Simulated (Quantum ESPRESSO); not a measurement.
# Rh(111) under a row of overlayers, part 3 of 9

Wanted: work-function changes of Rh(111) along a row of adsorbates.

Quantum ESPRESSO 7.5; plane-wave DFT, PBE, GBRV ultrasoft pseudopotentials.

So far. Step 2 (Relaxing the ions, clean face, with nosym = False): The message: “checkallsym (1): some of the original symmetry operations not satisfied”. The slab starts symmetric, and holding atoms on one side alone breaks that symmetry at the first step; without symmetry the check falls away, at the price of more k points. Step 3 (Relaxing the ions, clean face):  On the free atoms the largest force ends at 0.022 eV/Å.

### 4. Ground state, clean face

The effective screening medium with bc1 puts vacuum on both sides and removes the images along the normal. The slab must sit about z = 0, symmetry is kept, and the .esm1 file holds the planar potential.

clean.esm.in

```
&control
  prefix = 'clean.esm'
  outdir = './out'
  pseudo_dir = './pseudo'
  calculation = 'scf'
  tprnfor = .true.
/
&system
  ibrav = 0
  nat = 5
  ntyp = 1
  ecutwfc = 40
  ecutrho = 200
  occupations = 'smearing'
  smearing = 'mv'
  degauss = 0.02
  assume_isolated = 'esm'
  esm_bc = 'bc1'
/
&electrons
  conv_thr = 1e-07
  mixing_beta = 0.4
  electron_maxstep = 120
  mixing_mode = 'local-TF'
/
ATOMIC_SPECIES
  Rh  102.9055  rh_pbe_v1.4.uspp.F.UPF
CELL_PARAMETERS angstrom
  2.68700576850888 0.00000000000000 0.00000000000000
  1.34350288425444 2.32701525564402 0.00000000000000
  0.00000000000000 0.00000000000000 24.77572409168231
ATOMIC_POSITIONS crystal
  Rh  0.666666666700 0.666666666700 -0.177389972950
  Rh  0.000000000000 0.000000000000 -0.088838332050
  Rh  0.333333333300 0.333333333300 -0.000286691150
  Rh  0.666666679300 0.666666665800 0.089301477550
  Rh  -0.000000065100 0.000000051000 0.177389972950
K_POINTS automatic
  12 12 1 0 0 0
```

Command:

```sh
$ OMP_NUM_THREADS=1 mpirun -n 4 pw.x -nk 4 -in clean.esm.in > clean.esm.out
```

The log of the run:

```text
[banner, memory and clock lines left out]
Program PWSCF v.7.5 starts
[citation notice left out]

[...]
Message from routine setup:
[...]
bravais-lattice index     =            0
     lattice parameter (alat)  =       5.0777  a.u.
     unit-cell volume          =    1045.4200 (a.u.)^3
     number of atoms/cell      =            5
     number of atomic types    =            1
     number of electrons       =        75.00
     number of Kohn-Sham states=           46
     kinetic-energy cutoff     =      40.0000  Ry
     charge density cutoff     =     200.0000  Ry
     scf convergence threshold =      1.0E-07
     mixing beta               =       0.4000
     number of iterations used =            8  local-TF  mixing
     Exchange-correlation=  SLA  PW   PBX  PBC
                           (   1   4   3   4   0   0   0)

     Effective Screening Medium Method
     Boundary Conditions: Vacuum-Slab-Vacuum
     total charge in unit cell        =   0.0000
     grid points for fit at edges     =        4

[...]
PseudoPot. # 1 for Rh read from file:
     ./pseudo/rh_pbe_v1.4.uspp.F.UPF
     Pseudo is Ultrasoft + core correction, Zval = 15.0
     Generated by new atomic code, or converted to UPF format
     Using radial grid of  969 points,  7 beta functions with:
                l(1) =   0
                l(2) =   0
                l(3) =   1
                l(4) =   1
                l(5) =   2
                l(6) =   2
                l(7) =   2
     Q(r) pseudized with  8 coefficients,  rinner =    1.200   1.200   1.200
                                                       1.200   1.200

     atomic species   valence    mass     pseudopotential
     Rh               15.00   102.90550     Rh( 1.00)

      6 Sym. Ops. (no inversion) found

[...]
number of k points=    19  Marzari-Vanderbilt smearing, width (Ry)=  0.0200
[...]
Dense  grid:    50119 G-vectors     FFT dimensions: (  24,  24, 216)

     Smooth grid:    35679 G-vectors     FFT dimensions: (  24,  24, 192)

     Initial potential from superposition of free atoms

     starting charge      72.4995, renormalised to      75.0000

     negative rho (up, down):  2.977E-01 0.000E+00
     Starting wfcs are   60 randomized atomic wfcs

     per-process dynamical memory:    53.0 Mb

     Self-consistent Calculation

     iteration #  1     ecut=    40.00 Ry     beta= 0.40
     Davidson diagonalization with overlap
     ethr =  1.00E-02,  avg # of iterations =  1.9

     negative rho (up, down):  3.024E-01 0.000E+00

     total energy              =    -855.88653711 Ry
     estimated scf accuracy    <       2.40364661 Ry

     iteration #  2     ecut=    40.00 Ry     beta= 0.40
[...]
negative rho (up, down):  3.127E-01 0.000E+00

[...]
total energy              =    -855.72896833 Ry
     estimated scf accuracy    <       0.90968825 Ry

     iteration #  3     ecut=    40.00 Ry     beta= 0.40
[...]
negative rho (up, down):  3.206E-01 0.000E+00

[...]
total energy              =    -855.70854166 Ry
     estimated scf accuracy    <       0.27993425 Ry

     iteration #  4     ecut=    40.00 Ry     beta= 0.40
[...]
negative rho (up, down):  3.195E-01 0.000E+00

[...]
total energy              =    -855.84540352 Ry
     estimated scf accuracy    <       0.06457520 Ry

     iteration #  5     ecut=    40.00 Ry     beta= 0.40
[...]
c_bands:  1 eigenvalues not converged
[...]
negative rho (up, down):  3.197E-01 0.000E+00

[...]
total energy              =    -855.87592070 Ry
     estimated scf accuracy    <       0.00561309 Ry

     iteration #  6     ecut=    40.00 Ry     beta= 0.40
[...]
c_bands:  1 eigenvalues not converged
     c_bands:  1 eigenvalues not converged
[...]
negative rho (up, down):  3.196E-01 0.000E+00

[...]
total energy              =    -855.87778123 Ry
     estimated scf accuracy    <       0.01290239 Ry

[...]
iteration # 28     ecut=    40.00 Ry     beta= 0.40
[...]
negative rho (up, down):  3.038E-01 0.000E+00

[...]
total energy              =    -855.88644524 Ry
     estimated scf accuracy    <       0.00000396 Ry

     iteration # 29     ecut=    40.00 Ry     beta= 0.40
[...]
negative rho (up, down):  3.037E-01 0.000E+00

[...]
total energy              =    -855.88650481 Ry
     estimated scf accuracy    <       0.00000290 Ry

     iteration # 30     ecut=    40.00 Ry     beta= 0.40
[...]
negative rho (up, down):  3.038E-01 0.000E+00

[...]
total energy              =    -855.88647555 Ry
     estimated scf accuracy    <       0.00000020 Ry

     iteration # 31     ecut=    40.00 Ry     beta= 0.40
[...]
negative rho (up, down):  3.037E-01 0.000E+00

[...]
End of self-consistent calculation

          k = 0.0000 0.0000 0.0000 (  4451 PWs)   bands (ev):

   -52.2024 -51.9806 -51.7232 -51.6401 -51.6401 -51.6160 -51.6160 -51.5624
   -51.5624 -51.3027 -51.2853 -51.2310 -51.2310 -51.2184 -51.2184 -12.7742
   -11.8924 -11.2265 -10.8750 -10.8289  -8.3746  -8.2843  -8.2102  -8.2102
    -8.0752  -8.0752  -7.9973  -7.9973  -7.8431  -7.6195  -7.6195  -7.5721
    -7.5721  -6.6159  -6.1668  -6.1668  -6.0497  -6.0497  -5.6062  -5.6062
    -5.0039  -5.0039  -4.8155  -4.6734  -4.6734  -4.1690

          k = 0.0000 0.0962 0.0000 (  4411 PWs)   bands (ev):

   -52.1898 -51.9769 -51.7381 -51.6754 -51.6510 -51.6423 -51.6254 -51.6006
   -51.5698 -51.2998 -51.2838 -51.2670 -51.2546 -51.2399 -51.2273 -12.5319
   -11.6590 -11.0152 -10.6493 -10.6144  -8.5665  -8.4942  -8.3619  -8.1111
    -8.0406  -8.0354  -7.9490  -7.9225  -7.8172  -7.6784  -7.5893  -7.4710
    -7.3972  -7.0799  -6.3645  -6.3465  -6.0049  -6.0046  -5.8335  -5.6261
    -5.5980  -4.9980  -4.9528  -4.6588  -3.7625  -2.9459

[...]
the Fermi energy is    -5.1694 ev

!    total energy              =    -855.88646989 Ry
     estimated scf accuracy    <       0.00000003 Ry
     smearing contrib. (-TS)   =       0.00048641 Ry
     internal energy E=F+TS    =    -855.88695631 Ry

     The total energy is F=E-TS. E is the sum of the following terms:
     one-electron contribution =   21520.34087175 Ry
     hartree contribution      =  -10764.69167572 Ry
     xc contribution           =    -149.60707892 Ry
     ewald contribution        =  -11461.92907342 Ry

     convergence has been achieved in  31 iterations

     negative rho (up, down):  3.037E-01 0.000E+00

     Forces acting on atoms (cartesian axes, Ry/au):

     atom    1 type  1   force =     0.00000000    0.00000000    0.00164825
     atom    2 type  1   force =    -0.00000000   -0.00000000   -0.00760603
     atom    3 type  1   force =     0.00000000    0.00000000    0.00568647
     atom    4 type  1   force =     0.00000000    0.00000000   -0.00059876
     atom    5 type  1   force =    -0.00000000   -0.00000000    0.00085100

     Total force =     0.009695     Total SCF correction =     0.001590
     SCF correction compared to forces is large: reduce conv_thr to get better values

[...]
```

The job ended after 99 s (4 MPI ranks of Arm Neoverse V1, shared host; peak memory 0.59 GiB).

This step gave:

| Property | Result |
| --- | --- |
| free energy | -11644.9287 eV |
| Fermi energy | -5.169 eV |
| vacuum line at the lower end of the cell, over the Fermi level | 5.167 eV |
| vacuum line at the upper end of the cell, over the Fermi level | 5.172 eV |

The potential energy, planar mean oscillates, so the rows of the table below give means over windows of 2.18 Å about each position, cut where the curve ends. Its maxima inside the range that stand out by 2 % of the span (Å: eV): -3.3: -0.604, -1.1: -0.873, 1.1: -0.639, 3.3: -0.704. Its minima: -4.4: -18.9, -2.2: -19.2, 0.0: -19.2, 2.2: -19.1, 4.4: -18.9.

Electrostatic potential energy of an electron; zero at the Fermi level. Table of potential energy, planar mean by z; means over each step:

| z (Å) | potential energy, planar mean (eV) |
| --- | --- |
| -11.30 | 5.17 |
| -9.12 | 5.17 |
| -6.94 | 4.94 |
| -4.76 | -8.66 |
| -2.58 | -9.94 |
| -0.40 | -9.98 |
| 1.78 | -9.88 |
| 3.96 | -9.78 |
| 6.14 | 3.16 |
| 8.32 | 5.17 |
| 10.50 | 5.17 |

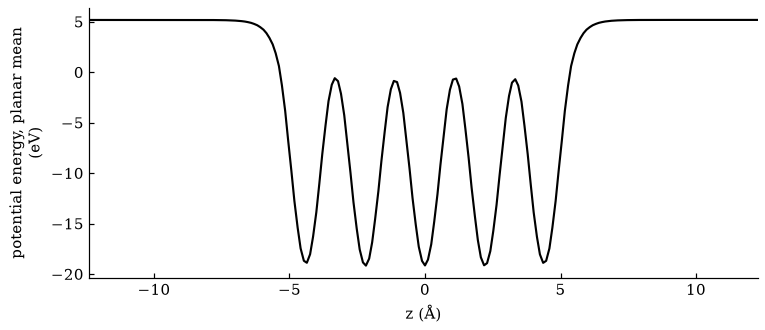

Potential energy, planar mean, plotted against z.

The vacuum levels are read from the outermost 0.7 Å of the cell on either side.

The run needed 31 iterations to bring the estimated error under 1e-07 Ry; the largest force on any atom, held or free, is 0.20 eV/Å.

Inside the slab this potential holds the local part of the pseudopotentials, which can be repulsive at the nuclei; only its value in the vacuum has a meaning of its own.

### 5. Projected density of states, clean face

projwfc.x splits the states by atom and orbital; the spilling says how much the atomic basis misses.

clean.pdos.in

```
&projwfc
  prefix = 'clean.esm'
  outdir = './out'
  filpdos = 'clean.pdos'
  Emin = -13.169
  Emax = -1.169
  DeltaE = 0.1
  ngauss = 0
  degauss = 0.01
/
```

Command:

```sh
$ OMP_NUM_THREADS=1 mpirun -n 4 projwfc.x -in clean.pdos.in > clean.pdos.out
```

The log of the run:

```text
[banner, memory and clock lines left out]
Program PROJWFC v.7.5 starts

          URL

     ./out/clean.esm.save/

     IMPORTANT: XC functional enforced from input :
     Exchange-correlation= PBE
                           (   1   4   3   4   0   0   0)
     Any further DFT definition will be discarded
     Please, verify this is what you really want

     negative rho (up, down):  3.037E-01 0.000E+00

     Gaussian broadening (read from input): ngauss,degauss=   0    0.010000

     Calling projwave ....
     one sub-group per band group will be used

     linear algebra parallelized on   4 procs

  Problem Sizes
  natomwfc =           60
  nx       =           30
  nbnd     =           46
  nkstot   =           19
  npwx     =         1163
  nkb      =          115

     Atomic states used for projection
     (read from pseudopotential files):

     state #   1: atom   1 (Rh ), wfc  1 (l=1 m= 1)
     state #   2: atom   1 (Rh ), wfc  1 (l=1 m= 2)
     state #   3: atom   1 (Rh ), wfc  1 (l=1 m= 3)
     state #   4: atom   1 (Rh ), wfc  2 (l=2 m= 1)
     state #   5: atom   1 (Rh ), wfc  2 (l=2 m= 2)
     state #   6: atom   1 (Rh ), wfc  2 (l=2 m= 3)
     state #   7: atom   1 (Rh ), wfc  2 (l=2 m= 4)
     state #   8: atom   1 (Rh ), wfc  2 (l=2 m= 5)
     state #   9: atom   1 (Rh ), wfc  3 (l=0 m= 1)
     state #  10: atom   1 (Rh ), wfc  4 (l=1 m= 1)
     state #  11: atom   1 (Rh ), wfc  4 (l=1 m= 2)
     state #  12: atom   1 (Rh ), wfc  4 (l=1 m= 3)
     state #  13: atom   2 (Rh ), wfc  1 (l=1 m= 1)
     state #  14: atom   2 (Rh ), wfc  1 (l=1 m= 2)
     state #  15: atom   2 (Rh ), wfc  1 (l=1 m= 3)
     state #  16: atom   2 (Rh ), wfc  2 (l=2 m= 1)
     state #  17: atom   2 (Rh ), wfc  2 (l=2 m= 2)
     state #  18: atom   2 (Rh ), wfc  2 (l=2 m= 3)
     state #  19: atom   2 (Rh ), wfc  2 (l=2 m= 4)
     state #  20: atom   2 (Rh ), wfc  2 (l=2 m= 5)
     state #  21: atom   2 (Rh ), wfc  3 (l=0 m= 1)
     state #  22: atom   2 (Rh ), wfc  4 (l=1 m= 1)
     state #  23: atom   2 (Rh ), wfc  4 (l=1 m= 2)
     state #  24: atom   2 (Rh ), wfc  4 (l=1 m= 3)
     state #  25: atom   3 (Rh ), wfc  1 (l=1 m= 1)
     state #  26: atom   3 (Rh ), wfc  1 (l=1 m= 2)
     state #  27: atom   3 (Rh ), wfc  1 (l=1 m= 3)
     state #  28: atom   3 (Rh ), wfc  2 (l=2 m= 1)
     state #  29: atom   3 (Rh ), wfc  2 (l=2 m= 2)
     state #  30: atom   3 (Rh ), wfc  2 (l=2 m= 3)
     state #  31: atom   3 (Rh ), wfc  2 (l=2 m= 4)
     state #  32: atom   3 (Rh ), wfc  2 (l=2 m= 5)
     state #  33: atom   3 (Rh ), wfc  3 (l=0 m= 1)
     state #  34: atom   3 (Rh ), wfc  4 (l=1 m= 1)
     state #  35: atom   3 (Rh ), wfc  4 (l=1 m= 2)
     state #  36: atom   3 (Rh ), wfc  4 (l=1 m= 3)
     state #  37: atom   4 (Rh ), wfc  1 (l=1 m= 1)
     state #  38: atom   4 (Rh ), wfc  1 (l=1 m= 2)
     state #  39: atom   4 (Rh ), wfc  1 (l=1 m= 3)
     state #  40: atom   4 (Rh ), wfc  2 (l=2 m= 1)
     state #  41: atom   4 (Rh ), wfc  2 (l=2 m= 2)
     state #  42: atom   4 (Rh ), wfc  2 (l=2 m= 3)
     state #  43: atom   4 (Rh ), wfc  2 (l=2 m= 4)
     state #  44: atom   4 (Rh ), wfc  2 (l=2 m= 5)
     state #  45: atom   4 (Rh ), wfc  3 (l=0 m= 1)
     state #  46: atom   4 (Rh ), wfc  4 (l=1 m= 1)
     state #  47: atom   4 (Rh ), wfc  4 (l=1 m= 2)
     state #  48: atom   4 (Rh ), wfc  4 (l=1 m= 3)
     state #  49: atom   5 (Rh ), wfc  1 (l=1 m= 1)
     state #  50: atom   5 (Rh ), wfc  1 (l=1 m= 2)
     state #  51: atom   5 (Rh ), wfc  1 (l=1 m= 3)
     state #  52: atom   5 (Rh ), wfc  2 (l=2 m= 1)
     state #  53: atom   5 (Rh ), wfc  2 (l=2 m= 2)
     state #  54: atom   5 (Rh ), wfc  2 (l=2 m= 3)
     state #  55: atom   5 (Rh ), wfc  2 (l=2 m= 4)
     state #  56: atom   5 (Rh ), wfc  2 (l=2 m= 5)
     state #  57: atom   5 (Rh ), wfc  3 (l=0 m= 1)
     state #  58: atom   5 (Rh ), wfc  4 (l=1 m= 1)
     state #  59: atom   5 (Rh ), wfc  4 (l=1 m= 2)
     state #  60: atom   5 (Rh ), wfc  4 (l=1 m= 3)

[... projections of each state ...]
Lowdin Charges:

     Atom #   1: total charge =  14.9759, s =  0.3373,
     Atom #   1: total charge =  14.9759, p =  6.7791, pz=  2.1826, px=  2.2983, py=  2.2983,
     Atom #   1: total charge =  14.9759, d =  7.8595, dz2=  1.5504, dxz=  1.6511, dyz=  1.6511, dx2-y2=  1.5035, dxy=  1.5035,
     Atom #   2: total charge =  14.9977, s =  0.2854,
     Atom #   2: total charge =  14.9977, p =  6.9335, pz=  2.3174, px=  2.3080, py=  2.3080,
     Atom #   2: total charge =  14.9977, d =  7.7788, dz2=  1.5249, dxz=  1.5758, dyz=  1.5758, dx2-y2=  1.5512, dxy=  1.5512,
     Atom #   3: total charge =  14.9827, s =  0.2828,
     Atom #   3: total charge =  14.9827, p =  6.9105, pz=  2.3073, px=  2.3016, py=  2.3016,
     Atom #   3: total charge =  14.9827, d =  7.7894, dz2=  1.4760, dxz=  1.6008, dyz=  1.6008, dx2-y2=  1.5559, dxy=  1.5559,
     Atom #   4: total charge =  14.9990, s =  0.2858,
     Atom #   4: total charge =  14.9990, p =  6.9331, pz=  2.3167, px=  2.3082, py=  2.3082,
     Atom #   4: total charge =  14.9990, d =  7.7801, dz2=  1.5255, dxz=  1.5783, dyz=  1.5783, dx2-y2=  1.5490, dxy=  1.5490,
     Atom #   5: total charge =  14.9751, s =  0.3369,
     Atom #   5: total charge =  14.9751, p =  6.7809, pz=  2.1834, px=  2.2988, py=  2.2988,
     Atom #   5: total charge =  14.9751, d =  7.8573, dz2=  1.5507, dxz=  1.6479, dyz=  1.6479, dx2-y2=  1.5054, dxy=  1.5054,
     Spilling Parameter:   0.0009

Note: The following floating-point exceptions are signalling: IEEE_DIVIDE_BY_ZERO IEEE_UNDERFLOW_FLAG
Note: The following floating-point exceptions are signalling: IEEE_DIVIDE_BY_ZERO IEEE_UNDERFLOW_FLAG
Note: The following floating-point exceptions are signalling: IEEE_DIVIDE_BY_ZERO IEEE_UNDERFLOW_FLAG
Note: The following floating-point exceptions are signalling: IEEE_DIVIDE_BY_ZERO IEEE_UNDERFLOW_FLAG
```

Elapsed: 1.4 s, on 4 MPI ranks; peak memory 0.09 GiB.

This step gave:

| Item | Value |
| --- | --- |
| spilling of the projection | 9.00e-4 |

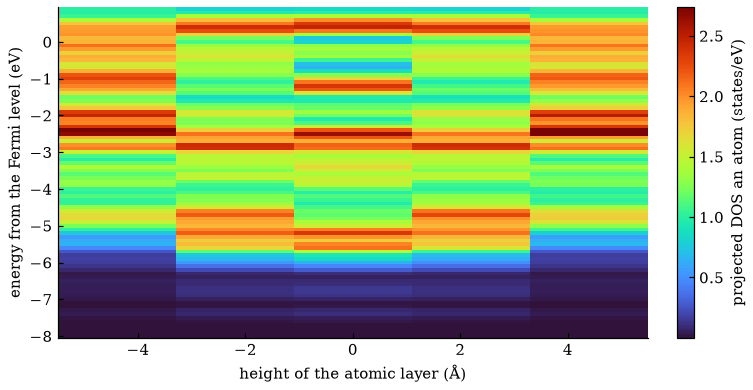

Projected DOS an atom over height of the atomic layer and energy from the Fermi level. Columns are the atomic layers from the bottom up.

The atomic orbitals miss 0.1 % of the occupied states; for empty states the projections can miss much more.

(Continued in part 4 of 9.)

[Logs are printed without paths, hosts, clocks, repeated set-up lines and the standing remarks that a program may print on its own settings, such as how far it seeks lower states.]

[Hosts, paths, dates, database ids (printed as entryN), source tags and the programs' standing remarks are cut or masked in the printed files.]

[Maps of the electrostatic potential energy from the unnamed code leave out the sawtooth potential of an applied field or a dipole correction, so their vacuum need not be flat; planar profiles and work functions include it.]
